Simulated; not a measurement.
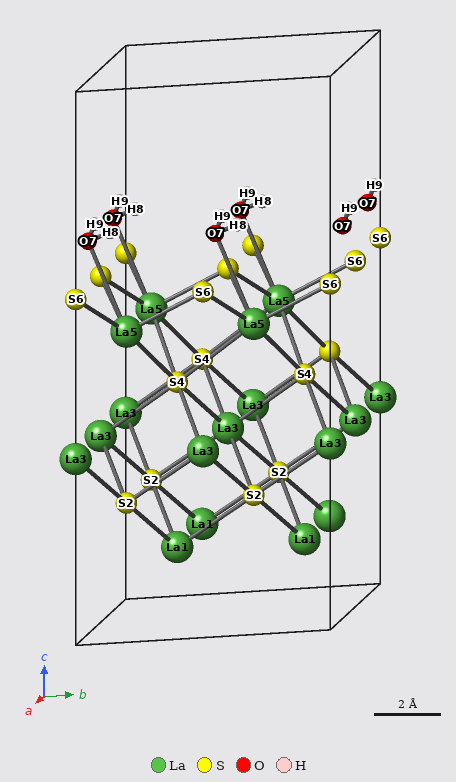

Figure 1. The input geometry (ball-and-stick view of the 2 × 2 repeat of the cell, with the vacuum cut short, seen slightly off an axis; atoms are numbered from 1 in the order of the input). An atom can appear more than once, as a periodic image.

**Run report: La3H2S3O, geometry relaxation (part 1 of 3)**

System: La3H2S3O (slab, 9 atoms in the cell).
Method: DFT PBEsol, scalar-relativistic, plane waves, PAW, no spin polarisation.

The input holds or restrains some coordinates. Forces given for the steps count only the free coordinates. It belongs to a series of runs on one base structure; here: H2O put at a bridge S-S site. Figures and captions count atoms from 1; the log counts them from 0 in places.

Input
```yaml
crystal:
  lattice:
    - [4.1048285556, 0.0, 0.0]
    - [-2.0524142778, 3.5548858073, 0.0]
    - [0.0, 0.0, 27.7589462023]
  atoms:
    - { symbol: La, position: [0.3333333333, 0.6666666667, 0.3062075893] }
    - { symbol: S, position: [0.6666666667, 0.3333333333, 0.3665769286] }
    - { symbol: La, position: [0.0, 0.0, 0.4269462678] }
    - { symbol: S, position: [0.3333333333, 0.6666666667, 0.4896293265] }
    - { symbol: La, position: [0.6666666667, 0.3333333333, 0.5572920419] }
    - { symbol: S, position: [0.0, 0.0, 0.6045919636] }
    - { symbol: O, position: [0.5, 1.0, 0.6564671316] }
    - { symbol: H, position: [0.7158648126, 1.2144667856, 0.6701564121] }
    - { symbol: H, position: [0.2883433408, 1.0068609818, 0.6701564121] }
basis:
  ecutwfc: 420
kpoints:
  mp_grid: { grid: [9, 9, 1] }
hamiltonian:
  xc: pbesol
scf:
  occupations: { method: gaussian, width: 0.1 }
output:
  forces: true
  eigenvalues: true
  write_density: true
  write_potential: true
  elf: true
  volumetric_format: npy
relax:
  adjacent_minimum: "off"
  f_tol: 0.03
  max_steps: 70
  constraints: [{ sites: [0, 1, 2] }]
efield:
  axis: 3
  dipole_correction: true
  ramp_width: 0.04
```

Run on 4 threads of Arm Neoverse V1, 24 GiB of memory available, shared host.

Launched with:
```bash
dft run input.yaml --threads 4 --pin off --max-ram 10240MiB --backend cpu --events-out ev --progress --plain --runs-dir out
```

Output
```
Engine: dft, aarch64-unknown-linux-gnu
Pseudopotentials: kind: paw
Pseudopotential: La, paw, valence charge 11, recommended cutoff 420 eV (normal), La.paw
Pseudopotential: S, paw, valence charge 6, recommended cutoff 420 eV (normal), S.paw
Pseudopotential: O, paw, valence charge 6, recommended cutoff 420 eV (normal), O.paw
Pseudopotential: H, paw, valence charge 1, recommended cutoff 420 eV (normal), H.paw
Functional definition: PBEsol
  exchange = pbesol_x
  correlation = pbesol_c
Crystal: 9 atoms, lattice volume = 405.064 Å³
Basis set: ecut = 420 eV, 7869 PW (Γ), exchange–correlation on 60×60×384 points (8 copies of the dense FFT grid, shifted against one another)
Bands: 39, of which v1, the nominal top of the filled ones, is band 30 counted from 1 (29 counted from 0)
Symmetry: 1 space group operations
Space group: P1 (ITA 1), of the structure as read, at distance tolerance 7.4e-5 Å
k-points: 41 of 81 (time reversal used)
Non-local potential: La, projectors of the file, l = 0: 3, l = 1: 2, l = 2: 2, l = 3: 3
Non-local potential: S, projectors of the file, l = 0: 2, l = 1: 2, l = 2: 2
Non-local potential: O, projectors of the file, l = 0: 2, l = 1: 2, l = 2: 1
Non-local potential: H, projectors of the file, l = 0: 2, l = 1: 1
PAW form: soft (Blöchl's): semilocal exchange-correlation on the pseudo side does not see the compensation charge
PAW frozen core: La, regenerated for the run's functional, and the local potential with it (the file was generated under x = pbe(κ = 0.804, μ = 0.2195149727645171), c = pbe(β = 0.06672455060314922))
PAW frozen core: S, regenerated for the run's functional, and the local potential with it (the file was generated under x = pbe(κ = 0.804, μ = 0.2195149727645171), c = pbe(β = 0.06672455060314922))
PAW frozen core: O, regenerated for the run's functional, and the local potential with it (the file was generated under x = pbe(κ = 0.804, μ = 0.2195149727645171), c = pbe(β = 0.06672455060314922))
PAW one-centre angular grid: La, 590 points (default); XC on 64 Gauss nodes
PAW one-centre angular grid: S, 110 points (default); XC on 64 Gauss nodes
PAW one-centre angular grid: O, 110 points (default); XC on 64 Gauss nodes
PAW one-centre angular grid: H, 110 points (default); XC on 64 Gauss nodes
Initial density: superposition of atomic densities (neutral atoms: chi_scale 0, normalization atom), corrected by the library's trained network
Initial wavefunctions: pseudopotential atomic-orbital guess
Functional: x = pbesol(κ = 0.804, μ = 0.12345679012345678), c = pbesol(β = 0.046)
SCF iter   1: F=—  HF=-21740.822065 eV  |F-HF|=—  |Δ(HF+E_count)|=         —  Δρ=4.07e-3  dr2=1.42e-1  ethr=1.77e-3  p=-0.009 e·Å  D=-3.87e-3 V/Å  ΔV_dip=0.11 eV  dr2_dipole=4.87e-4  V_vac-E_F(+/−)=3.26/3.15 eV  ⟨swp⟩=7.6  Hψ=7980  notcnv=0
efield: sawtooth ramp at fractional position 0.9682 (placed from the atoms, in the widest stretch of the axis that holds none; the zero of the levels goes with the place), width 0.0400; the density the first Hamiltonian is built on has a dipole p = -0.009 e·Å; the dipole correction subtracts the counter field D = -3.87e-3 V/Å, which shifts the + side's vacuum level by +0.11 eV against the − side's; the planar-averaged density in the ramp window peaks in size at 1.8e-5 e/Å³
preconditioner: auto → LDOS  [metal: Δε(μ)=0.058 eV  Ē_g=10.611 eV  σ=0.100 eV  W_gap=0.32  n_scr=58 (ndim 8)  ℏωp=13.2 eV  f_vac=0.512  D(μ)=2.09/eV (n_scr^D=8)  β→1.0]
SCF iter   2: F=—  HF=-21740.866065 eV  |F-HF|=—  |Δ(HF+E_count)|=   4.40e-2  Δρ=6.13e-3  dr2=3.32e-1  ethr=2.40e-4  p=0.089 e·Å  D=3.96e-2 V/Å  ΔV_dip=-1.10 eV  dr2_dipole=1.02e-2  V_vac-E_F(+/−)=2.12/3.22 eV  ⟨swp⟩=4.7  Hψ=4221  notcnv=0  defer=137  recentre
SCF iter   3: F=—  HF=-21740.805286 eV  |F-HF|=—  |Δ(HF+E_count)|=   6.08e-2  Δρ=1.81e-3  dr2=3.04e-2  ethr=2.40e-4  p=0.017 e·Å  D=7.44e-3 V/Å  ΔV_dip=-0.21 eV  dr2_dipole=4.25e-3  V_vac-E_F(+/−)=3.00/3.20 eV  ⟨swp⟩=3.9  Hψ=4182  notcnv=0  defer=48
SCF iter   4: F=—  HF=-21740.800149 eV  |F-HF|=—  |Δ(HF+E_count)|=   5.14e-3  Δρ=4.01e-4  dr2=2.08e-3  ethr=5.16e-5  p=0.040 e·Å  D=1.80e-2 V/Å  ΔV_dip=-0.50 eV  dr2_dipole=9.09e-6  V_vac-E_F(+/−)=2.75/3.24 eV  ⟨swp⟩=2.3  Hψ=2475  notcnv=0  defer=80
SCF iter   5: F=—  HF=-21740.800202 eV  |F-HF|=—  |Δ(HF+E_count)|=   5.24e-5  Δρ=2.53e-4  dr2=3.91e-4  ethr=3.53e-6  p=0.040 e·Å  D=1.78e-2 V/Å  ΔV_dip=-0.49 eV  dr2_dipole=3.70e-5  V_vac-E_F(+/−)=2.78/3.27 eV  ⟨swp⟩=3.0  Hψ=2653  notcnv=0  defer=80
SCF iter   6: F=—  HF=-21740.800138 eV  |F-HF|=—  |Δ(HF+E_count)|=   6.42e-5  Δρ=7.09e-5  dr2=2.87e-5  ethr=6.62e-7  p=0.042 e·Å  D=1.87e-2 V/Å  ΔV_dip=-0.52 eV  dr2_dipole=1.39e-6  V_vac-E_F(+/−)=2.76/3.28 eV  ⟨swp⟩=2.0  Hψ=2568  notcnv=0  defer=80
SCF iter   7: F=-21740.800142 eV  HF=-21740.800143 eV  |F-HF|=7.70e-7  |Δ(HF+E_count)|=   4.98e-6  Δρ=2.89e-5  dr2=7.27e-6  ethr=3.81e-8  p=0.042 e·Å  D=1.88e-2 V/Å  ΔV_dip=-0.52 eV  dr2_dipole=4.19e-7  V_vac-E_F(+/−)=2.76/3.29 eV  ⟨swp⟩=28.2  Hψ=20494  notcnv=0
SCF 1 converged in 7 iterations: F = -21740.800142 eV  dr2 = 7.27e-6
  greatest PAW one-centre occupation: 0.972 electrons in one spin orbital (limit 2), on the La atom at site 4 (counted from 0), in its partial waves of l = 0
relax step   1: F+E_penalty+E_count = -21740.80014186 eV  Δ(F+E_penalty+E_count) = +0.000e0 eV  max|allowed force component| = 1.717e0 eV/Å  Δτ_max = 0.0000 Å  (7 SCF iters, dr2 threshold 2.25e-5 eV, accepted)
Initial density: handed on by an earlier stage of this run
Initial wavefunctions: those handed on with the density
iter 1 solved again at ethr=5.14e-4 eV; its pass at ethr=3.10e-3 eV (dr2=3.03e-1 eV) is discarded
SCF iter   1: F=—  HF=-21741.224689 eV  |F-HF|=—  |Δ(HF+E_count)|=         —  Δρ=8.98e-3  dr2=3.12e-1  ethr=5.14e-4  p=0.042 e·Å  D=1.88e-2 V/Å  ΔV_dip=-0.52 eV  dr2_dipole=4.50e-3  V_vac-E_F(+/−)=2.77/3.29 eV  ⟨swp⟩=1.3  Hψ=6699  notcnv=0  defer=48
efield: sawtooth ramp at fractional position 0.9682 (handed on by an earlier solve), width 0.0400; the density the first Hamiltonian is built on has a dipole p = 0.042 e·Å; the dipole correction subtracts the counter field D = 1.88e-2 V/Å, which shifts the + side's vacuum level by -0.52 eV against the − side's; the planar-averaged density in the ramp window peaks in size at 1.7e-6 e/Å³
preconditioner: auto → LDOS  [metal: Δε(μ)=0.086 eV  Ē_g=10.677 eV  σ=0.100 eV  W_gap=0.46  n_scr=58 (ndim 8)  ℏωp=13.2 eV  f_vac=0.509  D(μ)=2.22/eV (n_scr^D=8)  β→1.0]
SCF iter   2: F=—  HF=-21741.397842 eV  |F-HF|=—  |Δ(HF+E_count)|=   1.73e-1  Δρ=7.77e-3  dr2=1.14e0  ethr=5.14e-4  p=0.095 e·Å  D=4.26e-2 V/Å  ΔV_dip=-1.18 eV  dr2_dipole=9.05e-2  V_vac-E_F(+/−)=2.11/3.29 eV  ⟨swp⟩=5.9  Hψ=4251  notcnv=0  defer=143  recentre
SCF iter   3: F=—  HF=-21741.161927 eV  |F-HF|=—  |Δ(HF+E_count)|=   2.36e-1  Δρ=3.18e-3  dr2=4.86e-2  ethr=5.14e-4  p=0.026 e·Å  D=1.15e-2 V/Å  ΔV_dip=-0.32 eV  dr2_dipole=2.69e-3  V_vac-E_F(+/−)=2.97/3.29 eV  ⟨swp⟩=5.6  Hψ=3990  notcnv=0  defer=52
SCF iter   4: F=—  HF=-21741.153467 eV  |F-HF|=—  |Δ(HF+E_count)|=   8.46e-3  Δρ=5.40e-4  dr2=6.60e-4  ethr=8.24e-5  p=0.040 e·Å  D=1.80e-2 V/Å  ΔV_dip=-0.50 eV  dr2_dipole=5.80e-5  V_vac-E_F(+/−)=2.79/3.29 eV  ⟨swp⟩=2.5  Hψ=2582  notcnv=0  defer=54
SCF iter   5: F=—  HF=-21741.153390 eV  |F-HF|=—  |Δ(HF+E_count)|=   7.77e-5  Δρ=1.29e-4  dr2=8.59e-5  ethr=1.69e-7  p=0.037 e·Å  D=1.66e-2 V/Å  ΔV_dip=-0.46 eV  dr2_dipole=2.09e-7  V_vac-E_F(+/−)=2.83/3.29 eV  ⟨swp⟩=27.7  Hψ=22680  notcnv=0
SCF iter   6: F=-21741.153373 eV  HF=-21741.153377 eV  |F-HF|=3.38e-6  |Δ(HF+E_count)|=   1.29e-5  Δρ=4.11e-5  dr2=5.51e-6  ethr=1.46e-7  p=0.038 e·Å  D=1.68e-2 V/Å  ΔV_dip=-0.47 eV  dr2_dipole=8.29e-7  V_vac-E_F(+/−)=2.83/3.29 eV  ⟨swp⟩=18.8  Hψ=18414  notcnv=0
SCF 2 converged in 6 iterations: F = -21741.153373 eV  dr2 = 5.51e-6
  greatest PAW one-centre occupation: 0.972 electrons in one spin orbital (limit 2), on the La atom at site 0 (counted from 0), in its partial waves of l = 0
relax step   2: F+E_penalty+E_count = -21741.15337325 eV  Δ(F+E_penalty+E_count) = -3.532e-1 eV  max|allowed force component| = 8.421e-1 eV/Å  Δτ_max = 0.1948 Å  (6 SCF iters, dr2 threshold 1.00e-4 eV, accepted)
[... from here on the SCF iterations and repeated set-up lines of each step are left out, up to the last step ...]
SCF 3 converged in 6 iterations: F = -21741.317884 eV  dr2 = 1.67e-5
relax step   3: F+E_penalty+E_count = -21741.31788385 eV  Δ(F+E_penalty+E_count) = -1.645e-1 eV  max|allowed force component| = 1.299e0 eV/Å  Δτ_max = 0.1948 Å  (6 SCF iters, dr2 threshold 4.43e-5 eV, accepted)
SCF 4 converged in 6 iterations: F = -21741.418397 eV  dr2 = 9.72e-6
relax step   4: F+E_penalty+E_count = -21741.41839721 eV  Δ(F+E_penalty+E_count) = -1.005e-1 eV  max|allowed force component| = 1.170e0 eV/Å  Δτ_max = 0.1947 Å  (6 SCF iters, dr2 threshold 1.00e-4 eV, accepted)
SCF 5 converged in 7 iterations: F = -21741.488169 eV  dr2 = 1.33e-6
relax step   5: F+E_penalty+E_count = -21741.48816910 eV  Δ(F+E_penalty+E_count) = -6.977e-2 eV  max|allowed force component| = 7.647e-1 eV/Å  Δτ_max = 0.2000 Å  (7 SCF iters, dr2 threshold 1.00e-4 eV, accepted)
SCF 6 converged in 7 iterations: F = -21741.539602 eV  dr2 = 2.11e-6
relax step   6: F+E_penalty+E_count = -21741.53960161 eV  Δ(F+E_penalty+E_count) = -5.143e-2 eV  max|allowed force component| = 4.454e-1 eV/Å  Δτ_max = 0.2000 Å  (7 SCF iters, dr2 threshold 1.00e-4 eV, accepted)
SCF 7 converged in 6 iterations: F = -21741.574636 eV  dr2 = 1.59e-5
relax step   7: F+E_penalty+E_count = -21741.57463650 eV  Δ(F+E_penalty+E_count) = -3.503e-2 eV  max|allowed force component| = 3.613e-1 eV/Å  Δτ_max = 0.1931 Å  (6 SCF iters, dr2 threshold 6.73e-5 eV, accepted)
SCF 8 converged in 6 iterations: F = -21741.590434 eV  dr2 = 2.78e-6
relax step   8: F+E_penalty+E_count = -21741.59043414 eV  Δ(F+E_penalty+E_count) = -1.580e-2 eV  max|allowed force component| = 7.526e-1 eV/Å  Δτ_max = 0.1947 Å  (6 SCF iters, dr2 threshold 4.43e-5 eV, accepted)
SCF 9 converged in 7 iterations: F = -21741.619745 eV  dr2 = 5.40e-7
relax step   9: F+E_penalty+E_count = -21741.61974521 eV  Δ(F+E_penalty+E_count) = -2.931e-2 eV  max|allowed force component| = 2.042e-1 eV/Å  Δτ_max = 0.2000 Å  (7 SCF iters, dr2 threshold 1.00e-4 eV, accepted)
SCF 10 converged in 8 iterations: F = -21741.631601 eV  dr2 = 4.63e-8
relax step  10: F+E_penalty+E_count = -21741.63160066 eV  Δ(F+E_penalty+E_count) = -1.186e-2 eV  max|allowed force component| = 3.805e-1 eV/Å  Δτ_max = 0.1942 Å  (8 SCF iters, dr2 threshold 3.07e-6 eV, accepted)
SCF 11 converged in 7 iterations: F = -21741.630470 eV  dr2 = 1.47e-6
relax step  11: F+E_penalty+E_count = -21741.63047015 eV  Δ(F+E_penalty+E_count) = +1.131e-3 eV  max|allowed force component| = 8.712e-1 eV/Å  Δτ_max = 0.1936 Å  (7 SCF iters, dr2 threshold 1.07e-5 eV, rejected (line search))
SCF 12 converged in 10 iterations: F = -21741.639236 eV  dr2 = 4.30e-10
relax step  12: F+E_penalty+E_count = -21741.63923558 eV  Δ(F+E_penalty+E_count) = -7.635e-3 eV  max|allowed force component| = 2.062e-1 eV/Å  Δτ_max = 0.0968 Å  (10 SCF iters, accepted)
SCF 13 converged in 5 iterations: F = -21741.644933 eV  dr2 = 1.18e-5
relax step  13: F+E_penalty+E_count = -21741.64493282 eV  Δ(F+E_penalty+E_count) = -5.697e-3 eV  max|allowed force component| = 1.708e-1 eV/Å  Δτ_max = 0.0970 Å  (5 SCF iters, dr2 threshold 1.25e-5 eV, accepted)
SCF 14 converged in 7 iterations: F = -21741.648510 eV  dr2 = 2.41e-7
relax step  14: F+E_penalty+E_count = -21741.64851008 eV  Δ(F+E_penalty+E_count) = -3.577e-3 eV  max|allowed force component| = 5.728e-2 eV/Å  Δτ_max = 0.1236 Å  (7 SCF iters, dr2 threshold 8.57e-6 eV, accepted)
SCF 15 converged in 10 iterations: F = -21741.646459 eV  dr2 = 4.70e-10
relax step  15: F+E_penalty+E_count = -21741.64645927 eV  Δ(F+E_penalty+E_count) = +2.051e-3 eV  max|allowed force component| = 4.451e-1 eV/Å  Δτ_max = 0.1951 Å  (10 SCF iters, rejected (line search))
SCF 16 converged in 8 iterations: F = -21741.650832 eV  dr2 = 1.12e-8
relax step  16: F+E_penalty+E_count = -21741.65083246 eV  Δ(F+E_penalty+E_count) = -2.322e-3 eV  max|allowed force component| = 2.815e-2 eV/Å  Δτ_max = 0.0975 Å  (8 SCF iters, accepted)
SCF 17 converged in 8 iterations: F = -21741.650316 eV  dr2 = 1.18e-8
relax step  17: F+E_penalty+E_count = -21741.65031551 eV  Δ(F+E_penalty+E_count) = +5.170e-4 eV  max|allowed force component| = 1.650e-1 eV/Å  Δτ_max = 0.0975 Å  (8 SCF iters, rejected (line search))
SCF 18 converged in 9 iterations: F = -21741.651490 eV  dr2 = 5.41e-10
relax step  18: F+E_penalty+E_count = -21741.65149032 eV  Δ(F+E_penalty+E_count) = -6.579e-4 eV  max|allowed force component| = 5.354e-2 eV/Å  Δτ_max = 0.0476 Å  (9 SCF iters, accepted)
SCF 19 converged in 8 iterations: F = -21741.651599 eV  dr2 = 3.35e-9
relax step  19: F+E_penalty+E_count = -21741.65159888 eV  Δ(F+E_penalty+E_count) = -1.086e-4 eV  max|allowed force component| = 1.133e-1 eV/Å  Δτ_max = 0.0482 Å  (8 SCF iters, accepted)
SCF 20 converged in 6 iterations: F = -21741.652540 eV  dr2 = 1.47e-6
relax step  20: F+E_penalty+E_count = -21741.65254039 eV  Δ(F+E_penalty+E_count) = -9.415e-4 eV  max|allowed force component| = 2.551e-2 eV/Å  Δτ_max = 0.0750 Å  (6 SCF iters, dr2 threshold 1.28e-5 eV, accepted)
SCF 21 converged in 4 iterations: F = -21741.652541 eV  dr2 = 9.65e-9
relax step  21: F+E_penalty+E_count = -21741.65254137 eV  Δ(F+E_penalty+E_count) = -9.827e-7 eV  max|allowed force component| = 2.597e-2 eV/Å  Δτ_max = 0.0000 Å  (4 SCF iters, accepted)
SCF 22 converged in 7 iterations: F = -21741.652898 eV  dr2 = 2.81e-8
relax step  22: F+E_penalty+E_count = -21741.65289804 eV  Δ(F+E_penalty+E_count) = -3.567e-4 eV  max|allowed force component| = 4.842e-2 eV/Å  Δτ_max = 0.0809 Å  (7 SCF iters, accepted)
SCF 23 converged in 7 iterations: F = -21741.653135 eV  dr2 = 7.11e-8
relax step  23: F+E_penalty+E_count = -21741.65313525 eV  Δ(F+E_penalty+E_count) = -2.372e-4 eV  max|allowed force component| = 8.947e-2 eV/Å  Δτ_max = 0.0521 Å  (7 SCF iters, dr2 threshold 2.34e-6 eV, accepted)
SCF 24 converged in 7 iterations: F = -21741.653280 eV  dr2 = 1.39e-8
relax step  24: F+E_penalty+E_count = -21741.65327954 eV  Δ(F+E_penalty+E_count) = -1.443e-4 eV  max|allowed force component| = 1.182e-1 eV/Å  Δτ_max = 0.0590 Å  (7 SCF iters, dr2 threshold 8.00e-6 eV, accepted)
SCF 25 converged in 4 iterations: F = -21741.653383 eV  dr2 = 7.09e-6
relax step  25: F+E_penalty+E_count = -21741.65338264 eV  Δ(F+E_penalty+E_count) = -1.031e-4 eV  max|allowed force component| = 1.142e-1 eV/Å  Δτ_max = 0.0126 Å  (4 SCF iters, dr2 threshold 1.40e-5 eV, accepted)
SCF 26 converged in 6 iterations: F = -21741.653529 eV  dr2 = 1.64e-6
relax step  26: F+E_penalty+E_count = -21741.65352923 eV  Δ(F+E_penalty+E_count) = -1.466e-4 eV  max|allowed force component| = 1.181e-1 eV/Å  Δτ_max = 0.0575 Å  (6 SCF iters, dr2 threshold 1.22e-5 eV, accepted)
SCF 27 converged in 5 iterations: F = -21741.653652 eV  dr2 = 2.84e-6
relax step  27: F+E_penalty+E_count = -21741.65365202 eV  Δ(F+E_penalty+E_count) = -1.228e-4 eV  max|allowed force component| = 9.398e-2 eV/Å  Δτ_max = 0.0339 Å  (5 SCF iters, dr2 threshold 1.30e-5 eV, accepted)
SCF 28 converged in 5 iterations: F = -21741.653790 eV  dr2 = 4.59e-7
relax step  28: F+E_penalty+E_count = -21741.65379034 eV  Δ(F+E_penalty+E_count) = -1.383e-4 eV  max|allowed force component| = 6.836e-2 eV/Å  Δτ_max = 0.0073 Å  (5 SCF iters, dr2 threshold 5.59e-6 eV, accepted)
SCF 29 converged in 6 iterations: F = -21741.653905 eV  dr2 = 4.73e-8
relax step  29: F+E_penalty+E_count = -21741.65390466 eV  Δ(F+E_penalty+E_count) = -1.143e-4 eV  max|allowed force component| = 3.936e-2 eV/Å  Δτ_max = 0.0177 Å  (6 SCF iters, dr2 threshold 2.47e-6 eV, accepted)
SCF 30 converged in 7 iterations: F = -21741.653970 eV  dr2 = 7.78e-9
relax step  30: F+E_penalty+E_count = -21741.65397012 eV  Δ(F+E_penalty+E_count) = -6.546e-5 eV  max|allowed force component| = 2.881e-2 eV/Å  Δτ_max = 0.0204 Å  (7 SCF iters, accepted)
SCF 31 converged in 9 iterations: F = -21741.654091 eV  dr2 = 4.48e-10
relax step  31: F+E_penalty+E_count = -21741.65409125 eV  Δ(F+E_penalty+E_count) = -1.211e-4 eV  max|allowed force component| = 4.756e-2 eV/Å  Δτ_max = 0.0608 Å  (9 SCF iters, accepted)
SCF 32 converged in 7 iterations: F = -21741.654114 eV  dr2 = 2.58e-8
relax step  32: F+E_penalty+E_count = -21741.65411414 eV  Δ(F+E_penalty+E_count) = -2.289e-5 eV  max|allowed force component| = 6.536e-2 eV/Å  Δτ_max = 0.0733 Å  (7 SCF iters, dr2 threshold 1.21e-6 eV, accepted)
SCF 33 converged in 6 iterations: F = -21741.654212 eV  dr2 = 1.01e-7
relax step  33: F+E_penalty+E_count = -21741.65421182 eV  Δ(F+E_penalty+E_count) = -9.768e-5 eV  max|allowed force component| = 1.936e-2 eV/Å  Δτ_max = 0.0207 Å  (6 SCF iters, dr2 threshold 4.27e-6 eV, accepted)
iter 1 solved again at ethr=1.67e-10 eV; its pass at ethr=3.10e-3 eV (dr2=9.86e-8 eV) is discarded
SCF iter   1: F=—  HF=-21741.654257 eV  |F-HF|=—  |Δ(HF+E_count)|=         —  Δρ=5.03e-6  dr2=9.86e-8  ethr=1.67e-10  p=-0.122 e·Å  D=-5.47e-2 V/Å  ΔV_dip=1.52 eV  dr2_dipole=4.95e-9  V_vac-E_F(+/−)=4.81/3.29 eV  ⟨swp⟩=1.0  Hψ=4182  notcnv=0
efield: sawtooth ramp at fractional position 0.9682 (handed on by an earlier solve), width 0.0400; the density the first Hamiltonian is built on has a dipole p = -0.122 e·Å; the dipole correction subtracts the counter field D = -5.47e-2 V/Å, which shifts the + side's vacuum level by +1.52 eV against the − side's; the planar-averaged density in the ramp window peaks in size at 2.2e-6 e/Å³
preconditioner: auto → LDOS  [metal: Δε(μ)=0.091 eV  Ē_g=10.546 eV  σ=0.100 eV  W_gap=0.48  n_scr=58 (ndim 8)  ℏωp=13.2 eV  f_vac=0.507  D(μ)=2.24/eV (n_scr^D=8)  β→1.0]
SCF iter   2: F=—  HF=-21741.654212 eV  |F-HF|=—  |Δ(HF+E_count)|=   4.51e-5  Δρ=4.87e-6  dr2=5.16e-7  ethr=1.67e-10  p=-0.123 e·Å  D=-5.47e-2 V/Å  ΔV_dip=1.52 eV  dr2_dipole=5.87e-8  V_vac-E_F(+/−)=4.81/3.29 eV  ⟨swp⟩=12.3  Hψ=12289  notcnv=0
SCF iter   3: F=-21741.654212 eV  HF=-21741.654212 eV  |F-HF|=6.02e-8  |Δ(HF+E_count)|=   8.76e-8  Δρ=1.59e-6  dr2=5.42e-8  ethr=1.67e-10  p=-0.122 e·Å  D=-5.47e-2 V/Å  ΔV_dip=1.52 eV  dr2_dipole=8.81e-9  V_vac-E_F(+/−)=4.81/3.29 eV  ⟨swp⟩=9.8  Hψ=12251  notcnv=0
SCF 34 converged in 3 iterations: F = -21741.654212 eV  dr2 = 5.42e-8
relax step  34: F+E_penalty+E_count = -21741.65421182 eV  Δ(F+E_penalty+E_count) = -5.843e-9 eV  max|allowed force component| = 1.930e-2 eV/Å  Δτ_max = 0.0000 Å  (3 SCF iters, accepted)
```

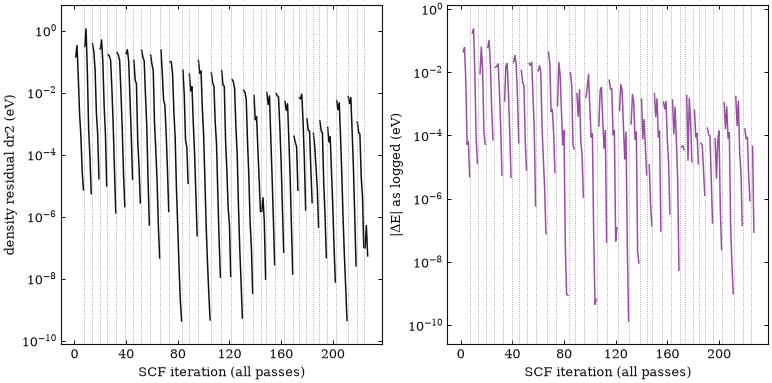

Figure 2. Convergence of the self-consistent field: density residual dr2 and size of the energy change against the SCF iteration. The dotted lines part the SCF passes of the relaxation: geometry steps, rejected trials and re-solves on a re-selected basis. The 34 passes take 3 to 10 iterations each, 227 in all.

Time and hardware: the PBEsol relaxation behind this (9 atoms in its input) needed 15 min on 4 threads of Arm Neoverse V1. The machine was shared with other jobs. The program was a development build.
